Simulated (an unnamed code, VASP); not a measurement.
# Cross-check of TiCo34 between VASP and the unnamed code

Wanted: the spread between two codes on one cell, functional and k mesh. The structure shown is the end of the VASP relaxation below.

Main program and level: unnamed code; plane waves, with VASP 6.6.1 beside it; single point at PBEsol.

**1. Set-up**

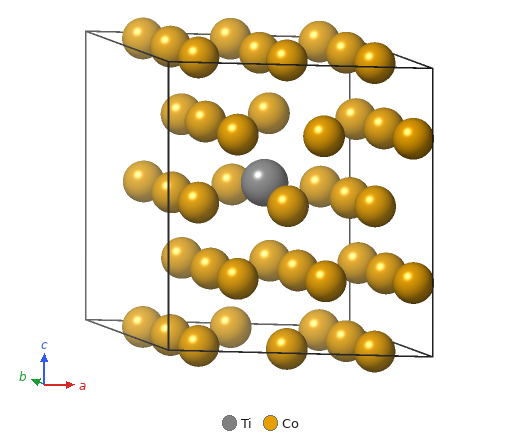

The cell as given, slightly off an axis (titanium grey, cobalt orange). Some periodic images of atoms are drawn too.

The cell holds 35 atoms: 1 Ti and 34 Co. Cell: a = 7.359 Å, b = 7.359 Å, c = 7.912 Å, α = 90.0°, β = 90.0°, γ = 120.0°. It derives from Co. Nearest the centre at fractional (0.000, 0.000, 0.000): Ti1 at 0.38 Å, Co20 at 2.43 Å, Co35 at 2.43 Å, Co3 at 2.43 Å, Co13 at 2.43 Å, Co23 at 2.44 Å, Co17 at 2.48 Å, Co9 at 2.48 Å.

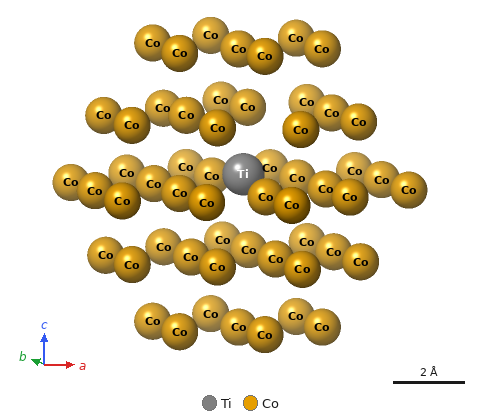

The atoms within 5 Å of the centre.

**2. VASP: relaxation, PBEsol**

This run makes the geometry at which the two programs are then compared.

Lines of VASP's logs that name or quote its potential files are left out.

File INCAR:

```
SYSTEM = TiCo34
PREC = Normal
ENCUT = 300
EDIFF = 1E-05
NELM = 120
ISMEAR = 1
SIGMA = 0.2
LREAL = Auto
ALGO = Fast
GGA = PS
NBANDS = 224
ISPIN = 2
MAGMOM = 1 2 2 2 2 2 2 2 2 2 2 2 2 2 2 2 2 2 2 2 2 2 2 2 2 2 2 2 2 2 2 2 2 2 2
LASPH = .TRUE.
LMAXMIX = 4
LORBIT = 11
LWAVE = .FALSE.
LCHARG = .TRUE.
KPAR = 4
NCORE = 2
IBRION = 2
NSW = 50
ISIF = 2
EDIFFG = -0.03
POTIM = 0.4
MAXMIX = 40
ISYM = 2
```

File POSCAR:

```
TiCo34
1.0
    7.3594550292      0.0000000000      0.0000000000
   -3.6797275146      6.3734750133      0.0000000000
    0.0000000000      0.0000000000      7.9121717626
Ti Co
1 34
Direct
    0.0000000000      0.0000000000      0.0000000000
    0.0000000000      0.0000000000      0.5000000000
    0.0000000000      0.3333333300      0.0000000000
    0.0000000000      0.3333333300      0.5000000000
    0.0000000000      0.6666666700      0.0000000000
    0.0000000000      0.6666666700      0.5000000000
    0.3333333300      0.0000000000      0.0000000000
    0.3333333300      0.0000000000      0.5000000000
    0.3333333300      0.3333333300      0.0000000000
    0.3333333300      0.3333333300      0.5000000000
    0.3333333300      0.6666666700      0.0000000000
    0.3333333300      0.6666666700      0.5000000000
    0.6666666700      0.0000000000      0.0000000000
    0.6666666700      0.0000000000      0.5000000000
    0.6666666700      0.3333333300      0.0000000000
    0.6666666700      0.3333333300      0.5000000000
    0.6666666700      0.6666666700      0.0000000000
    0.6666666700      0.6666666700      0.5000000000
    0.1111111100      0.2222222200      0.2500000000
    0.1111111100      0.2222222200      0.7500000000
    0.1111111100      0.5555555600      0.2500000000
    0.1111111100      0.5555555600      0.7500000000
    0.1111111100      0.8888888900      0.7500000000
    0.4444444400      0.2222222200      0.2500000000
    0.4444444400      0.2222222200      0.7500000000
    0.4444444400      0.5555555600      0.2500000000
    0.4444444400      0.5555555600      0.7500000000
    0.4444444400      0.8888888900      0.2500000000
    0.4444444400      0.8888888900      0.7500000000
    0.7777777800      0.2222222200      0.2500000000
    0.7777777800      0.2222222200      0.7500000000
    0.7777777800      0.5555555600      0.2500000000
    0.7777777800      0.5555555600      0.7500000000
    0.7777777800      0.8888888900      0.2500000000
    0.7777777800      0.8888888900      0.7500000000
```

File KPOINTS:

```
Automatic mesh
0
Gamma
5 5 4
0 0 0
```

Potentials, in the order of the species: Ti and Co (PBE family, release 64).

On the command line:

```
$ mpirun -np 8 vasp_std
```

Numbers of over 12 decimals in the logs are rounded to 6 here.

What it wrote:

```text
[banner, memory and clock lines left out]
running    8 mpi-ranks, on    1 nodes
[...]
|                                                                             |
|               ----> ADVICE to this user running VASP <----                  |
|                                                                             |
|     You enforced a specific xc type in the INCAR file but a different       |
|     [... a line on the potential file left out ...]
|     I HOPE YOU KNOW WHAT YOU ARE DOING!                                     |
|                                                                             |

 LDA part: xc-table for (Slater+PW92), standard interpolation
 POSCAR, INCAR and KPOINTS ok, starting setup
[...]
entering main loop
       N       E                     dE             d eps       ncg     rms          rms(c)
DAV:   1     0.201538496147E+04    0.20154E+04   -0.85217E+04 30088   0.123E+03
DAV:   2    -0.796702564397E+02   -0.20951E+04   -0.19383E+04 29568   0.312E+02
[...]
RMM:  38    -0.270247507798E+03   -0.24956E-04   -0.94325E-05 30600   0.282E-02    0.834E-02
RMM:  39    -0.270247481238E+03    0.26560E-04   -0.38642E-05 26001   0.210E-02    0.371E-02
RMM:  40    -0.270247487658E+03   -0.64196E-05   -0.15478E-05 16917   0.113E-02
   1 F= -.27024749E+03 E0= -.27025591E+03  d E =-.270247E+03  mag=    51.0282
[... from here on, the cycles between the ionic steps are left out ...]
   6 F= -.27047125E+03 E0= -.27047940E+03  d E =-.361088E-01  mag=    51.1609
   7 F= -.27049125E+03 E0= -.27049947E+03  d E =-.561097E-01  mag=    51.1322
   8 F= -.27051622E+03 E0= -.27052455E+03  d E =-.249752E-01  mag=    51.1480
   9 F= -.27053415E+03 E0= -.27054250E+03  d E =-.429061E-01  mag=    51.1840
  10 F= -.27055237E+03 E0= -.27056097E+03  d E =-.182188E-01  mag=    51.2043
  11 F= -.27055613E+03 E0= -.27056480E+03  d E =-.219726E-01  mag=    51.2220
  12 F= -.27056255E+03 E0= -.27057108E+03  d E =-.642417E-02  mag=    51.2431
  13 F= -.27056255E+03 E0= -.27057108E+03  d E =-.642428E-02  mag=    51.2426
  14 F= -.27056374E+03 E0= -.27057228E+03  d E =-.118476E-02  mag=    51.2456
 trial-energy change:   -0.001185  1 .order   -0.001177   -0.002237   -0.000117
 step:   2.7556(harm=  2.7556)  dis= 0.00564  next Energy=  -270.563731 (dE=-0.118E-02)
 reached required accuracy - stopping structural energy minimisation
```

Parts of OUTCAR (step 2):

```text
  Total        1.1133399     -0.3832351     -0.9164206     -1.2960720      1.2021671     -2.0822143
  in kB        4.8064087     -1.6544675     -3.9562868     -5.5952830      5.1898856     -8.9891443
  external PRESSURE =      -0.2681152 kB  Pullay stress =       0.0000000 kB

 POSITION                                       TOTAL-FORCE (eV/Angst)
 -----------------------------------------------------------------------------------
     -3.50918      6.27501      0.32665         0.011166     -0.006447      0.011240
     -3.66490      6.36491      3.87745        -0.002636      0.001522     -0.017242
     -1.20754      2.10921      7.89791         0.000468     -0.001704     -0.002274
      6.10562      2.13212      3.98013        -0.001830     -0.003817     -0.004497
     -2.40452      4.18196      7.86949         0.002504     -0.013349     -0.005562
     -2.45513      4.27322      3.94019        -0.010520     -0.007462     -0.000600
     -1.14422      6.36487      7.86949         0.012813      0.004506     -0.005562
     -1.24856      6.36307      3.94019         0.001202      0.012842     -0.000600
      1.24814      2.14145      7.89809        -0.005423      0.007990     -0.006575
      1.21899      2.12870      3.96312         0.009316      0.010812      0.001572
      0.01033      4.24302      0.00231        -0.015515      0.008957     -0.020246
     -0.00698      4.25301      3.93227         0.000847     -0.000489      0.005721
      1.24933      6.36462      7.89791         0.001710      0.000447     -0.002274
      4.88607      0.01979      3.98013         0.002390      0.003494     -0.004497
[...]
-----------------------------------------------------------------------------------
    total drift:                                0.008720     -0.005020      0.045770

  FREE ENERGIE OF THE ION-ELECTRON SYSTEM (eV)
  ---------------------------------------------------
  free  energy   TOTEN  =      -270.5637356710 eV

  energy  without entropy=     -270.5893780488  energy(sigma->0) =     -270.57228313

 reached required accuracy - stopping structural energy minimisation

 magnetization (x)
# of ion       s       p       d       tot
------------------------------------------
    1       -0.036  -0.093  -0.603  -0.732
    2       -0.011  -0.041   1.668   1.616
    3       -0.012  -0.045   1.565   1.508
    4       -0.014  -0.045   1.631   1.572
    5       -0.013  -0.050   1.453   1.390
    6       -0.014  -0.045   1.694   1.635
    7       -0.013  -0.050   1.453   1.390
    8       -0.014  -0.045   1.694   1.635
    9       -0.012  -0.050   1.505   1.443
   10       -0.015  -0.050   1.616   1.552
   11       -0.014  -0.047   1.563   1.502
   12       -0.012  -0.051   1.642   1.579
   13       -0.012  -0.045   1.565   1.508
[...]
--------------------------------------------------
tot         -0.479  -1.668  53.542  51.395

[... 1 further part left out ...]
```

[end of part 1 of 2]

[Lines on the potential files, build, host, timing and source positions are cut from VASP's logs without a mark.]

[Logs are printed without paths, hosts, clocks, repeated set-up lines and the standing remarks that a program may print on its own settings, such as how far it seeks lower states.]

[Hosts, paths, dates, database ids (printed as entryN), source tags and the programs' standing remarks are cut or masked in the printed files.]
